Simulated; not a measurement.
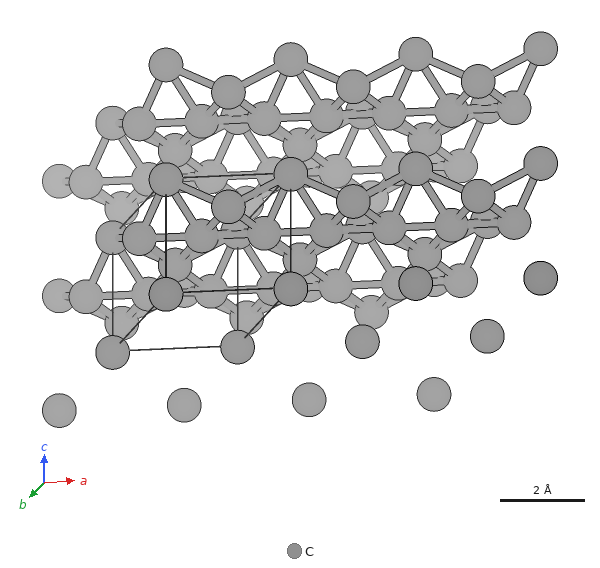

Fig. 1: The starting structure (ball-and-stick view of the cell of the calculation, repeated 3 × 2 × 2, seen at an oblique angle). An atom can appear more than once, as a periodic image. Near neighbours in the periodic cell (some may lie outside the picture): C has 6 C at 1.51 to 1.73 Å.

# Geometry relaxation, with input and output: C (part 1 of 3)

- system: C (P6mm, 4 atoms in the cell)
- method: DFT PBE, scalar-relativistic, plane waves, PAW, no spin polarisation

The structure was made by a generator, so it may or may not be a known phase.

## Input file
```yaml
crystal:
  lattice:
    - [3.01723717, 0.0, 0.0]
    - [-1.50861858, 2.61300403, 0.0]
    - [0.0, 0.0, 3.21535898]
  atoms:
    - { symbol: C, position: [0.0, 0.0, 0.9884156] }
    - { symbol: C, position: [0.5, 0.0, 0.72743244] }
    - { symbol: C, position: [0.0, 0.5, 0.72743244] }
    - { symbol: C, position: [0.5, 0.5, 0.72743244] }
basis:
  ecutwfc: 420
kpoints:
  mp_grid: { grid: [6, 6, 6] }
hamiltonian:
  xc: pbe
scf:
  occupations: { method: gaussian, width: 0.1 }
  lower_state_search: "off"
output:
  forces: true
  stress: true
  eigenvalues: true
relax:
  adjacent_minimum: "off"
  f_tol: 0.04
  max_steps: 70
  cell: { stress_tol: 0.4 }
```

Run on 1 thread of Intel Xeon @ 2.70GHz, 189 GiB of memory available, shared host.

Launch command:
```bash
dft run input.yaml --threads 1 --pin off --max-ram 2560MiB --backend cpu --events-out ev --progress --plain --runs-dir out
```

## Log
```
Engine: dft, x86_64-unknown-linux-gnu
Pseudopotentials: kind: paw
Pseudopotential: C, paw, valence charge 4, recommended cutoff 420 eV (normal), C.paw
Functional definition: PBE
  parameter kappa = 0.804
  parameter beta = 0.06672455060314922
  exchange = pbe_x(kappa = kappa, mu = beta*pi^2/3)
  correlation = pbe_c(beta = beta)
Crystal: 4 atoms, lattice volume = 25.350 Å³
Basis set: ecut = 420 eV, 503 PW (Γ), exchange–correlation on 48×48×48 points (8 copies of the dense FFT grid, shifted against one another)
Bands: 12, of which v1, the nominal top of the filled ones, is band 8 counted from 1 (7 counted from 0)
Symmetry: 12 space group operations
Space group: P6mm (ITA 183), of the structure as read, at distance tolerance 2.9e-5 Å
k-points: 28 of 216 (time reversal used)
Non-local potential: C, projectors of the file, l = 0: 2, l = 1: 2, l = 2: 1
PAW form: soft (Blöchl's): semilocal exchange-correlation on the pseudo side does not see the compensation charge
PAW one-centre angular grid: C, 110 points (default); XC on 64 Gauss nodes
Initial density: superposition of atomic densities (neutral atoms: chi_scale 0, normalization atom), corrected by the library's trained network
Initial wavefunctions: pseudopotential atomic-orbital guess
Functional: x = pbe(κ = 0.804, μ = 0.2195149727645171), c = pbe(β = 0.06672455060314922)
SCF iter   1: F=—  HF=-986.909343 eV  |F-HF|=—  |Δ(HF+E_count)|=         —  Δρ=2.87e-2  dr2=1.68e-1  ethr=1.77e-3  ⟨swp⟩=5.2  Hψ=1911  notcnv=0
preconditioner: auto → none  [insulator: Δε(μ)=0.125 eV  Ē_g=14.181 eV  σ=0.100 eV  W_gap=0.56  n_scr=8 (ndim 8)  ℏωp=29.5 eV  f_vac=0.000  D(μ)=1.52/eV (n_scr^D=20)  ε∞_Penn≈5.3]
SCF iter   2: F=—  HF=-986.860043 eV  |F-HF|=—  |Δ(HF+E_count)|=   4.93e-2  Δρ=9.78e-3  dr2=1.09e-2  ethr=1.05e-3  ⟨swp⟩=2.9  Hψ=803  notcnv=0  defer=1
SCF iter   3: F=—  HF=-986.860000 eV  |F-HF|=—  |Δ(HF+E_count)|=   4.30e-5  Δρ=3.31e-3  dr2=1.90e-3  ethr=6.82e-5  ⟨swp⟩=2.9  Hψ=579  notcnv=0  defer=1
SCF iter   4: F=—  HF=-986.860008 eV  |F-HF|=—  |Δ(HF+E_count)|=   8.19e-6  Δρ=1.29e-3  dr2=1.88e-4  ethr=1.19e-5  ⟨swp⟩=2.7  Hψ=524  notcnv=0  defer=1
SCF iter   5: F=—  HF=-986.860085 eV  |F-HF|=—  |Δ(HF+E_count)|=   7.73e-5  Δρ=1.90e-4  dr2=3.36e-6  ethr=1.18e-6  ⟨swp⟩=2.4  Hψ=508  notcnv=0  defer=1
SCF iter   6: F=—  HF=-986.860090 eV  |F-HF|=—  |Δ(HF+E_count)|=   5.21e-6  Δρ=2.61e-5  dr2=1.17e-7  ethr=2.10e-8  ⟨swp⟩=2.5  Hψ=577  notcnv=0  defer=1
SCF iter   7: F=-986.860090 eV  HF=-986.860090 eV  |F-HF|=1.08e-9  |Δ(HF+E_count)|=   6.82e-8  Δρ=2.25e-6  dr2=5.44e-10  ethr=6.25e-10  ⟨swp⟩=5.4  Hψ=1510  notcnv=0
SCF 1 converged in 7 iterations: F = -986.860090 eV  dr2 = 5.44e-10
  greatest PAW one-centre occupation: 0.718 electrons in one spin orbital (limit 2), on the C atom at site 0 (counted from 0), in its partial waves of l = 0
relax step   1: F+E_penalty+E_count = -986.86009037 eV  Δ(F+E_penalty+E_count) = +0.000e0 eV  max|allowed force component| = 3.505e0 eV/Å  Δτ_max = 0.0000 Å  P = +77.387 GPa  Ω = 25.350 Å³  (7 SCF iters, dr2 threshold 1.00e-7 eV, accepted)
Crystal: 4 atoms, lattice volume = 28.352 Å³
Basis set: ecut = 420 eV, 563 PW (Γ), exchange–correlation on 48×48×48 points (8 copies of the dense FFT grid, shifted against one another)
Initial density: handed on by an earlier stage of this run
Initial wavefunctions: those handed on with the density
iter 1 solved again at ethr=7.06e-4 eV; its pass at ethr=3.10e-3 eV (dr2=1.13e-1 eV) is discarded
SCF iter   1: F=—  HF=-987.822408 eV  |F-HF|=—  |Δ(HF+E_count)|=         —  Δρ=1.79e-2  dr2=1.11e-1  ethr=7.06e-4  ⟨swp⟩=1.0  Hψ=2752  notcnv=0
preconditioner: auto → none  [metal: Δε(μ)=0.062 eV  Ē_g=13.118 eV  σ=0.100 eV  W_gap=0.34  n_scr=8 (ndim 8)  ℏωp=27.9 eV  f_vac=0.000  D(μ)=2.87/eV (n_scr^D=28)]
SCF iter   2: F=—  HF=-987.798896 eV  |F-HF|=—  |Δ(HF+E_count)|=   2.35e-2  Δρ=6.61e-3  dr2=1.39e-2  ethr=6.95e-4  ⟨swp⟩=3.0  Hψ=590  notcnv=0
SCF iter   3: F=—  HF=-987.798633 eV  |F-HF|=—  |Δ(HF+E_count)|=   2.62e-4  Δρ=3.04e-3  dr2=2.92e-3  ethr=8.68e-5  ⟨swp⟩=3.0  Hψ=594  notcnv=0
SCF iter   4: F=—  HF=-987.798076 eV  |F-HF|=—  |Δ(HF+E_count)|=   5.58e-4  Δρ=8.93e-4  dr2=9.86e-5  ethr=1.82e-5  ⟨swp⟩=2.5  Hψ=523  notcnv=0
SCF iter   5: F=—  HF=-987.798165 eV  |F-HF|=—  |Δ(HF+E_count)|=   8.87e-5  Δρ=9.78e-5  dr2=2.31e-6  ethr=6.16e-7  ⟨swp⟩=2.3  Hψ=505  notcnv=0
SCF iter   6: F=-987.798166 eV  HF=-987.798166 eV  |F-HF|=1.35e-8  |Δ(HF+E_count)|=   1.45e-6  Δρ=1.16e-5  dr2=2.55e-8  ethr=2.50e-9  ⟨swp⟩=6.1  Hψ=1781  notcnv=0
SCF 2 converged in 6 iterations: F = -987.798166 eV  dr2 = 2.55e-8
  greatest PAW one-centre occupation: 0.729 electrons in one spin orbital (limit 2), on the C atom at site 0 (counted from 0), in its partial waves of l = 0
relax step   2: F+E_penalty+E_count = -987.79816601 eV  Δ(F+E_penalty+E_count) = -9.381e-1 eV  max|allowed force component| = 2.033e0 eV/Å  Δτ_max = 0.0113 Å  P = +42.940 GPa  Ω = 28.352 Å³  energy of the carried Pulay correction = -1.566e-2 eV  (6 SCF iters, dr2 threshold 4.00e-7 eV, accepted)
Crystal: 4 atoms, lattice volume = 31.035 Å³
Basis set: ecut = 420 eV, 623 PW (Γ), exchange–correlation on 48×48×48 points (8 copies of the dense FFT grid, shifted against one another)
iter 1 solved again at ethr=8.22e-4 eV; its pass at ethr=3.10e-3 eV (dr2=1.32e-1 eV) is discarded
SCF iter   1: F=—  HF=-988.468328 eV  |F-HF|=—  |Δ(HF+E_count)|=         —  Δρ=1.99e-2  dr2=1.31e-1  ethr=8.22e-4  ⟨swp⟩=1.0  Hψ=2881  notcnv=0
preconditioner: auto → none  [insulator: Δε(μ)=0.223 eV  Ē_g=11.818 eV  σ=0.100 eV  W_gap=0.58  n_scr=8 (ndim 8)  ℏωp=26.7 eV  f_vac=0.000  D(μ)=2.20/eV (n_scr^D=20)  ε∞_Penn≈6.1]
SCF iter   2: F=—  HF=-988.430313 eV  |F-HF|=—  |Δ(HF+E_count)|=   3.80e-2  Δρ=7.18e-3  dr2=1.35e-2  ethr=8.18e-4  ⟨swp⟩=2.9  Hψ=632  notcnv=0
SCF iter   3: F=—  HF=-988.427760 eV  |F-HF|=—  |Δ(HF+E_count)|=   2.55e-3  Δρ=2.35e-3  dr2=1.85e-3  ethr=8.42e-5  ⟨swp⟩=3.0  Hψ=589  notcnv=0
SCF iter   4: F=—  HF=-988.427560 eV  |F-HF|=—  |Δ(HF+E_count)|=   2.01e-4  Δρ=5.49e-4  dr2=3.05e-5  ethr=1.16e-5  ⟨swp⟩=2.7  Hψ=537  notcnv=0
SCF iter   5: F=—  HF=-988.427608 eV  |F-HF|=—  |Δ(HF+E_count)|=   4.83e-5  Δρ=6.53e-5  dr2=1.43e-6  ethr=1.90e-7  ⟨swp⟩=2.1  Hψ=543  notcnv=0
SCF iter   6: F=-988.427608 eV  HF=-988.427608 eV  |F-HF|=1.42e-8  |Δ(HF+E_count)|=   3.30e-7  Δρ=1.69e-5  dr2=5.41e-8  ethr=2.50e-9  ⟨swp⟩=5.4  Hψ=1682  notcnv=0
SCF 3 converged in 6 iterations: F = -988.427608 eV  dr2 = 5.41e-8
  greatest PAW one-centre occupation: 0.743 electrons in one spin orbital (limit 2), on the C atom at site 0 (counted from 0), in its partial waves of l = 0
relax step   3: F+E_penalty+E_count = -988.42760757 eV  Δ(F+E_penalty+E_count) = -6.294e-1 eV  max|allowed force component| = 1.045e0 eV/Å  Δτ_max = 0.0294 Å  P = +10.874 GPa  Ω = 31.035 Å³  energy of the carried Pulay correction = -2.825e-2 eV  (6 SCF iters, dr2 threshold 4.00e-7 eV, accepted)
Crystal: 4 atoms, lattice volume = 32.413 Å³
Basis set: ecut = 420 eV, 635 PW (Γ), exchange–correlation on 48×48×48 points (8 copies of the dense FFT grid, shifted against one another)
iter 1 solved again at ethr=1.48e-4 eV; its pass at ethr=3.10e-3 eV (dr2=2.36e-2 eV) is discarded
SCF iter   1: F=—  HF=-988.516599 eV  |F-HF|=—  |Δ(HF+E_count)|=         —  Δρ=8.27e-3  dr2=2.36e-2  ethr=1.48e-4  ⟨swp⟩=1.0  Hψ=2666  notcnv=0
preconditioner: auto → none  [metal: Δε(μ)=0.056 eV  Ē_g=11.357 eV  σ=0.100 eV  W_gap=0.31  n_scr=8 (ndim 8)  ℏωp=26.1 eV  f_vac=0.000  D(μ)=1.95/eV (n_scr^D=20)]
SCF iter   2: F=—  HF=-988.509945 eV  |F-HF|=—  |Δ(HF+E_count)|=   6.65e-3  Δρ=3.14e-3  dr2=2.58e-3  ethr=1.47e-4  ⟨swp⟩=2.6  Hψ=505  notcnv=0
SCF iter   3: F=—  HF=-988.509347 eV  |F-HF|=—  |Δ(HF+E_count)|=   5.99e-4  Δρ=9.79e-4  dr2=3.36e-4  ethr=1.61e-5  ⟨swp⟩=2.9  Hψ=584  notcnv=0
SCF iter   4: F=—  HF=-988.509283 eV  |F-HF|=—  |Δ(HF+E_count)|=   6.35e-5  Δρ=2.47e-4  dr2=7.09e-6  ethr=2.10e-6  ⟨swp⟩=2.7  Hψ=519  notcnv=0
iter 5 did not close the SCF: its close was put off for the readings that it lacked (scf_convergence_deferred on its scf_iter line)
SCF iter   5: F=-988.509290 eV  HF=-988.509290 eV  |F-HF|=4.36e-10  |Δ(HF+E_count)|=   6.52e-6  Δρ=1.90e-5  dr2=9.59e-8  ethr=4.43e-8  ⟨swp⟩=2.4  Hψ=555  notcnv=0
SCF iter   6: F=-988.509290 eV  HF=-988.509290 eV  |F-HF|=1.21e-9  |Δ(HF+E_count)|=   3.13e-8  Δρ=6.37e-6  dr2=9.75e-9  ethr=5.99e-10  ⟨swp⟩=2.2  Hψ=1295  notcnv=0
the search or the solves at the SCF's close seem to have found levels that the self-consistency loop had missed (the run counts 1). By its estimate they hold under 1e-12 electrons; where the run keeps them, the occupations were computed again with them
SCF 4 converged in 6 iterations: F = -988.509290 eV  dr2 = 9.75e-9
  greatest PAW one-centre occupation: 0.754 electrons in one spin orbital (limit 2), on the C atom at site 0 (counted from 0), in its partial waves of l = 0
relax step   4: F+E_penalty+E_count = -988.50928958 eV  Δ(F+E_penalty+E_count) = -8.168e-2 eV  max|allowed force component| = 7.031e-1 eV/Å  Δτ_max = 0.0285 Å  P = +1.992 GPa  Ω = 32.413 Å³  energy of the carried Pulay correction = -3.427e-2 eV  (6 SCF iters, dr2 threshold 4.00e-7 eV, accepted)
Crystal: 4 atoms, lattice volume = 32.255 Å³
iter 1 solved again at ethr=4.12e-4 eV; its pass at ethr=3.10e-3 eV (dr2=6.59e-2 eV) is discarded
SCF iter   1: F=—  HF=-988.605526 eV  |F-HF|=—  |Δ(HF+E_count)|=         —  Δρ=1.39e-2  dr2=6.67e-2  ethr=4.12e-4  ⟨swp⟩=1.0  Hψ=2739  notcnv=0
preconditioner: auto → none  [insulator: Δε(μ)=0.132 eV  Ē_g=11.164 eV  σ=0.100 eV  W_gap=0.57  n_scr=8 (ndim 8)  ℏωp=26.2 eV  f_vac=0.000  D(μ)=1.55/eV (n_scr^D=20)  ε∞_Penn≈6.5]
SCF iter   2: F=—  HF=-988.591200 eV  |F-HF|=—  |Δ(HF+E_count)|=   1.43e-2  Δρ=5.73e-3  dr2=8.54e-3  ethr=4.12e-4  ⟨swp⟩=2.3  Hψ=519  notcnv=0
SCF iter   3: F=—  HF=-988.589445 eV  |F-HF|=—  |Δ(HF+E_count)|=   1.75e-3  Δρ=1.78e-3  dr2=8.76e-4  ethr=5.34e-5  ⟨swp⟩=2.1  Hψ=464  notcnv=0
SCF iter   4: F=—  HF=-988.589257 eV  |F-HF|=—  |Δ(HF+E_count)|=   1.89e-4  Δρ=4.22e-4  dr2=2.13e-5  ethr=5.47e-6  ⟨swp⟩=2.7  Hψ=518  notcnv=0
SCF iter   5: F=—  HF=-988.589274 eV  |F-HF|=—  |Δ(HF+E_count)|=   1.72e-5  Δρ=4.88e-5  dr2=6.49e-7  ethr=1.33e-7  ⟨swp⟩=2.4  Hψ=561  notcnv=0
SCF iter   6: F=-988.589274 eV  HF=-988.589274 eV  |F-HF|=9.21e-9  |Δ(HF+E_count)|=   6.05e-8  Δρ=1.06e-5  dr2=1.66e-8  ethr=2.50e-9  ⟨swp⟩=5.0  Hψ=1642  notcnv=0
SCF 5 converged in 6 iterations: F = -988.589274 eV  dr2 = 1.66e-8
  greatest PAW one-centre occupation: 0.763 electrons in one spin orbital (limit 2), on the C atom at site 0 (counted from 0), in its partial waves of l = 0
relax step   5: F+E_penalty+E_count = -988.58927378 eV  Δ(F+E_penalty+E_count) = -7.998e-2 eV  max|allowed force component| = 8.591e-1 eV/Å  Δτ_max = 0.0734 Å  P = -1.356 GPa  Ω = 32.255 Å³  energy of the carried Pulay correction = -3.359e-2 eV  (6 SCF iters, dr2 threshold 4.00e-7 eV, accepted)
Crystal: 4 atoms, lattice volume = 32.116 Å³
iter 1 solved again at ethr=3.88e-4 eV; its pass at ethr=3.10e-3 eV (dr2=6.21e-2 eV) is discarded
SCF iter   1: F=—  HF=-988.678878 eV  |F-HF|=—  |Δ(HF+E_count)|=         —  Δρ=1.36e-2  dr2=6.31e-2  ethr=3.88e-4  ⟨swp⟩=1.0  Hψ=2709  notcnv=0
preconditioner: auto → none  [metal: Δε(μ)=0.059 eV  Ē_g=10.899 eV  σ=0.100 eV  W_gap=0.30  n_scr=8 (ndim 8)  ℏωp=26.2 eV  f_vac=0.000  D(μ)=1.59/eV (n_scr^D=20)]
SCF iter   2: F=—  HF=-988.666507 eV  |F-HF|=—  |Δ(HF+E_count)|=   1.24e-2  Δρ=5.59e-3  dr2=9.40e-3  ethr=3.88e-4  ⟨swp⟩=1.9  Hψ=386  notcnv=0
SCF iter   3: F=—  HF=-988.664553 eV  |F-HF|=—  |Δ(HF+E_count)|=   1.95e-3  Δρ=1.08e-3  dr2=3.37e-4  ethr=5.87e-5  ⟨swp⟩=1.8  Hψ=411  notcnv=0
SCF iter   4: F=—  HF=-988.664504 eV  |F-HF|=—  |Δ(HF+E_count)|=   4.81e-5  Δρ=3.59e-4  dr2=1.86e-5  ethr=2.10e-6  ⟨swp⟩=2.3  Hψ=516  notcnv=0
SCF iter   5: F=—  HF=-988.664511 eV  |F-HF|=—  |Δ(HF+E_count)|=   6.08e-6  Δρ=9.33e-5  dr2=1.23e-6  ethr=1.17e-7  ⟨swp⟩=2.6  Hψ=571  notcnv=0
SCF iter   6: F=-988.664512 eV  HF=-988.664512 eV  |F-HF|=2.73e-8  |Δ(HF+E_count)|=   1.07e-6  Δρ=1.54e-5  dr2=3.22e-8  ethr=2.50e-9  ⟨swp⟩=5.2  Hψ=1668  notcnv=0
SCF 6 converged in 6 iterations: F = -988.664512 eV  dr2 = 3.22e-8
  greatest PAW one-centre occupation: 0.772 electrons in one spin orbital (limit 2), on the C atom at site 0 (counted from 0), in its partial waves of l = 0
relax step   6: F+E_penalty+E_count = -988.66451165 eV  Δ(F+E_penalty+E_count) = -7.524e-2 eV  max|allowed force component| = 5.575e-1 eV/Å  Δτ_max = 0.0781 Å  P = -3.096 GPa  Ω = 32.116 Å³  energy of the carried Pulay correction = -3.300e-2 eV  (6 SCF iters, dr2 threshold 4.00e-7 eV, accepted)
Crystal: 4 atoms, lattice volume = 31.420 Å³
iter 1 solved again at ethr=9.38e-4 eV; its pass at ethr=3.10e-3 eV (dr2=1.50e-1 eV) is discarded
```

Run time: the PBE cell relaxation behind this (4 atoms in its input) needed 20 s of wall time on one thread of Intel Xeon at 2.7 GHz. The machine was shared with other jobs. The program was a development build.
